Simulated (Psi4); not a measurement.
**CH$_{5}$Ga (charge −1): energy and gradient calculation (part 1 of 2)**

System: CH$_{5}$Ga, charge −1, multiplicity 2.
Method: wB97X/def2-SVPD, UKS (Psi4 1.11).

The geometry is that of the parent species in another charge or spin state. The geometry comes from this level: PBE0-D4/def2-TZVP.

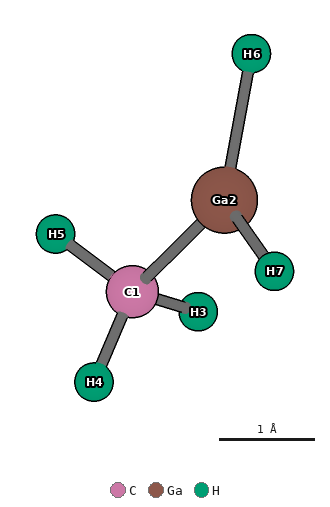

Fig. 1: The input geometry (ball-and-stick view, seen at a tilt; atoms are numbered from 1 in the order of the input). Sticks mark near contacts.

### Key numbers

```tsv
quantity	value
outcome	converged
total energy	−1965.686974 hartree
basis functions	98
largest force	0.717 eV/Å
⟨S²⟩	0.752
hardware	1 thread of Intel Xeon @ 2.90GHz (Ice Lake), 64 GiB of memory available, shared host
wall time	55 s
peak memory	0.84 GiB
```

### Notes

Also noted for this run: unbound anion.

### Input (calc.py)
```python
import psi4

psi4.set_memory('1600 MB')
psi4.set_num_threads(1)
psi4.set_output_file('ch5ga.out', False)

with open('ch5ga.xyz') as f:
    atoms = ''.join(f.readlines()[2:])
m = psi4.geometry('-1 2\n' + atoms + 'symmetry c1\nno_reorient\nno_com')

psi4.set_options({
    'basis': 'def2-SVPD',
    'reference': 'uks',
    'puream': True,
    'e_convergence': 1e-09,
    'd_convergence': 1e-08,
    'scf_type': 'pk',
    'dft_radial_points': 99,
    'dft_spherical_points': 590,
    'maxiter': 200,
})

e, wfn = psi4.gradient('wb97x', return_wfn=True)
psi4.oeprop(wfn, 'DIPOLE', 'LOWDIN_CHARGES', 'MAYER_INDICES', title='WB97X')
print('gradient / Eh bohr^-1')
print(e.np.round(6))
print(f'energy = {wfn.energy():.10f} Eh')
```

### File ch5ga.xyz
```
7
CH5Ga
C     -0.632400    -0.456000    -0.459400
Ga     0.757000     0.507000     0.544700
H     -1.177800     0.260300    -1.083600
H     -0.216500    -1.221000    -1.115900
H     -1.362100    -0.913700     0.211700
H      0.374300     1.328300     1.832400
H      2.257500     0.495000     0.070100
```

Run as:
```bash
python calc.py
```

### Log
```
Psi4 1.11 release

gradient() will perform analytic gradient computation.

   => Loading Basis Set <=

    Name: DEF2-SVPD
    Role: ORBITAL
    Keyword: BASIS

         ---------------------------------------------------------
                                   SCF
                              UKS Reference
                        1 Threads,   1525 MiB Core
         ---------------------------------------------------------

  ==> Geometry <==

    Molecular point group: c1
    Full point group: C1

    Geometry (in Angstrom), charge = -1, multiplicity = 2:

       Center              X                  Y                   Z               Mass
    ------------   -----------------  -----------------  -----------------  -----------------
         C           -0.632400000000    -0.456000000000    -0.459400000000    12.000000000000
         GA           0.757000000000     0.507000000000     0.544700000000    68.925573500000
         H           -1.177800000000     0.260300000000    -1.083600000000     1.007825032230
         H           -0.216500000000    -1.221000000000    -1.115900000000     1.007825032230
         H           -1.362100000000    -0.913700000000     0.211700000000     1.007825032230
         H            0.374300000000     1.328300000000     1.832400000000     1.007825032230
         H            2.257500000000     0.495000000000     0.070100000000     1.007825032230

  Running in c1 symmetry.

  Rotational constants: A =      2.45747  B =      0.16675  C =      0.16080 [cm^-1]
  Rotational constants: A =  73673.06986  B =   4999.17601  C =   4820.64508 [MHz]
  Nuclear repulsion =  102.840799765413493

  Charge       = -1
  Multiplicity = 2
  Electrons    = 43
  Nalpha       = 22
  Nbeta        = 21

  ==> Algorithm <==

  SCF Algorithm Type is PK.
  DIIS enabled.
  MOM disabled.
  Fractional occupation disabled.
  Guess Type is SAD.
  Energy threshold   = 1.00e-09
  Density threshold  = 1.00e-08
  Integral threshold = 1.00e-12

  ==> Primary Basis <==

  Basis Set: DEF2-SVPD
    Blend: DEF2-SVPD
    Number of shells: 42
    Number of basis functions: 98
    Number of Cartesian functions: 104
    Spherical Harmonics?: true
    Max angular momentum: 2

  ==> DFT Potential <==

   => LibXC <=

    Version 7.1.2

   => Composite Functional: WB97X <=

    wB97X Hyb-GGA Exchange-Correlation Functional

    Deriv               =              1
    GGA                 =           TRUE
    Meta                =          FALSE

    Exchange Hybrid     =           TRUE
    MP2 Hybrid          =          FALSE

   => Exchange-Correlation Functionals <=

    1.0000   wB97X range-separated functional

   => Exact (HF) Exchange <=

    0.8423            HF,LR [omega = 0.3000]
    0.1577               HF

   => LibXC Density Thresholds  <==

    XC_HYB_GGA_XC_WB97X:  1.00E-14

   => Molecular Quadrature <=

    Radial Scheme          =       TREUTLER
    Pruning Scheme         =           NONE
    Nuclear Scheme         =       TREUTLER

    Blocking Scheme        =         OCTREE
    BS radius alpha        =              1
    Pruning alpha          =              1
    Radial Points          =             99
    Spherical Points       =            590
    Total Points           =         392112
    Total Blocks           =           2825
    Max Points             =            256
    Max Functions          =             98
    Weights Tolerance      =       1.00E-15

  ==> Integral Setup <==

  Using in-core PK algorithm.
   Calculation information:
      Number of atoms:                   7
      Number of AO shells:              42
      Number of primitives:             76
      Number of atomic orbitals:       104
      Number of basis functions:        98

      Integral cutoff                 1.00e-12
      Number of threads:                 1

  Performing in-core PK
  Using 35305578 doubles for integral storage.
  We computed 404353 shell quartets total.
  Whereas there are 408156 unique shell quartets.

  Computing range-separated integrals for PK
  We computed 404353 wK shell quartets total.
  Whereas there are 408156 wK unique shell quartets.

  ==> DiskJK: Disk-Based J/K Matrices <==

    J tasked:                  Yes
    K tasked:                  Yes
    wK tasked:                 Yes
    Omega:               3.000E-01
    Memory [MiB]:              703
    Schwarz Cutoff:          1E-12

  Cached 33.3% of DFT collocation blocks in 0.318 [GiB].

  Minimum eigenvalue in the overlap matrix is 6.0369841676E-04.
  Reciprocal condition number of the overlap matrix is 7.6938384790E-05.
    Using symmetric orthogonalization.

  ==> Pre-Iterations <==

  SCF Guess: Superposition of Atomic Densities via on-the-fly atomic UHF (no occupation information).

   -------------------------
    Irrep   Nso     Nmo
   -------------------------
     A         98      98
   -------------------------
    Total      98      98
   -------------------------

  ==> Iterations <==

                        Total Energy        Delta E     RMS |[F,P]|

   @UKS iter SAD: -1961.82052644063879   -1.96182e+03   0.00000e+00
   @UKS iter   1: -1963.58071012875484   -1.76018e+00   2.69993e-02 ADIIS/DIIS
   @UKS iter   2: -1908.07136587160221    5.55093e+01   7.17509e-02 ADIIS/DIIS
   @UKS iter   3: -1965.53574993039751   -5.74644e+01   8.40761e-03 ADIIS/DIIS
   @UKS iter   4: -1965.67751219691559   -1.41762e-01   2.03983e-03 ADIIS/DIIS
   @UKS iter   5: -1965.68654512353282   -9.03293e-03   2.06657e-04 ADIIS/DIIS
   @UKS iter   6: -1965.68688762559100   -3.42502e-04   8.28754e-05 DIIS
   @UKS iter   7: -1965.68695426069826   -6.66351e-05   3.21354e-05 DIIS
   @UKS iter   8: -1965.68696908367292   -1.48230e-05   1.30144e-05 DIIS
   @UKS iter   9: -1965.68697278022410   -3.69655e-06   3.22330e-06 DIIS
   @UKS iter  10: -1965.68697345028659   -6.70062e-07   1.77518e-06 DIIS
   @UKS iter  11: -1965.68697368197400   -2.31687e-07   7.91209e-07 DIIS
   @UKS iter  12: -1965.68697377216381   -9.01898e-08   4.76204e-07 DIIS
   @UKS iter  13: -1965.68697379720743   -2.50436e-08   1.38849e-07 DIIS
   @UKS iter  14: -1965.68697379880473   -1.59730e-09   7.11860e-08 DIIS
   @UKS iter  15: -1965.68697379932837   -5.23642e-10   2.33904e-08 DIIS
   @UKS iter  16: -1965.68697379937862   -5.02496e-11   1.17859e-08 DIIS
   @UKS iter  17: -1965.68697379939090   -1.22782e-11   4.46263e-09 DIIS
  Energy and wave function converged.

  ==> Post-Iterations <==

   Electrons on quadrature grid:
      Nalpha   =   22.0000001699 ; deviation = 1.699e-07
      Nbeta    =   21.0000001415 ; deviation = 1.415e-07
      Ntotal   =   43.0000003114 ; deviation = 3.114e-07

   @Spin Contamination Metric:   2.290844094E-03
   @S^2 Expected:                7.500000000E-01
   @S^2 Observed:                7.522908441E-01
   @S   Expected:                5.000000000E-01
   @S   Observed:                5.000000000E-01

    Orbital Energies [Eh]
    ---------------------

    Alpha Occupied:

       1A   -372.097019     2A    -45.683808     3A    -40.451554
       4A    -40.449245     5A    -40.448871     6A    -10.070976
       7A     -5.345291     8A     -3.635884     9A     -3.631558
      10A     -3.630741    11A     -0.697410    12A     -0.693243
      13A     -0.692333    14A     -0.690768    15A     -0.690597
      16A     -0.614598    17A     -0.340271    18A     -0.326584
      19A     -0.321132    20A     -0.181757    21A     -0.178912
      22A      0.016852

    Alpha Virtual:

      23A      0.196682    24A      0.240148    25A      0.264736
      26A      0.284685    27A      0.290941    28A      0.294948
      29A      0.305721    30A      0.333416    31A      0.358389
      32A      0.372736    33A      0.389220    34A      0.399165
      35A      0.422666    36A      0.423889    37A      0.431498
      38A      0.449711    39A      0.486873    40A      0.493935
      41A      0.528708    42A      0.541373    43A      0.549157
      44A      0.566220    45A      0.577208    46A      0.578620
      47A      0.594966    48A      0.603739    49A      0.612914
      50A      0.618785    51A      0.624181    52A      0.673063
      53A      0.681002    54A      0.705927    55A      0.715816
      56A      0.735387    57A      0.779357    58A      0.835680
      59A      0.887543    60A      0.910559    61A      0.931603
      62A      0.965220    63A      0.978197    64A      0.991008
      65A      1.121483    66A      1.156911    67A      1.182350
      68A      1.229476    69A      1.291355    70A      1.297583
      71A      1.326723    72A      1.381362    73A      1.399958
      74A      1.823640    75A      1.833426    76A      1.958696
      77A      2.038435    78A      2.043323    79A      2.093804
      80A      2.118200    81A      2.135822    82A      2.153069
      83A      2.174863    84A      2.245294    85A      2.297544
      86A      2.314749    87A      2.427167    88A      2.535342
      89A      2.548763    90A      2.554864    91A      2.699221
      92A      2.777783    93A      2.805516    94A      2.826518
      95A      2.909212    96A      3.097202    97A      3.375784
      98A      3.377146

    Beta Occupied:

       1A   -372.096320     2A    -45.683662     3A    -40.450417
       4A    -40.449059     5A    -40.448678     6A    -10.071128
       7A     -5.344603     8A     -3.633851     9A     -3.631404
      10A     -3.630588    11A     -0.696830    12A     -0.692257
      13A     -0.692239    14A     -0.689084    15A     -0.688886
      16A     -0.612962    17A     -0.326310    18A     -0.322748
      19A     -0.316393    20A     -0.180293    21A     -0.177176

    Beta Virtual:

      22A      0.198365    23A      0.212249    24A      0.241299
      25A      0.263834    26A      0.277656    27A      0.287261
      28A      0.291137    29A      0.302383    30A      0.326011
      31A      0.358209    32A      0.366282    33A      0.391860
      34A      0.395717    35A      0.409733    36A      0.419572
      37A      0.438917    38A      0.456563    39A      0.486322
      40A      0.494569    41A      0.535820    42A      0.541093
      43A      0.544681    44A      0.563197    45A      0.571053
      46A      0.574710    47A      0.592583    48A      0.597070
      49A      0.607704    50A      0.613478    51A      0.622036
      52A      0.666428    53A      0.677331    54A      0.703239
      55A      0.714818    56A      0.720520    57A      0.785448
      58A      0.835971    59A      0.897483    60A      0.909960
      61A      0.934601    62A      0.968962    63A      0.977948
      64A      0.989719    65A      1.121105    66A      1.157333
      67A      1.183523    68A      1.229766    69A      1.291349
      70A      1.297042    71A      1.324998    72A      1.383843
      73A      1.399883    74A      1.822453    75A      1.832260
      76A      1.959651    77A      2.039485    78A      2.042950
      79A      2.094252    80A      2.117134    81A      2.135781
      82A      2.153808    83A      2.175333    84A      2.244964
      85A      2.297966    86A      2.314471    87A      2.429383
      88A      2.535797    89A      2.548542    90A      2.554643
      91A      2.698630    92A      2.777097    93A      2.805527
      94A      2.826964    95A      2.908373    96A      3.097826
      97A      3.376396    98A      3.377420

    Final Occupation by Irrep:
              A
    DOCC [    21 ]
    SOCC [     1 ]
    NA   [    22 ]
    NB   [    21 ]
```
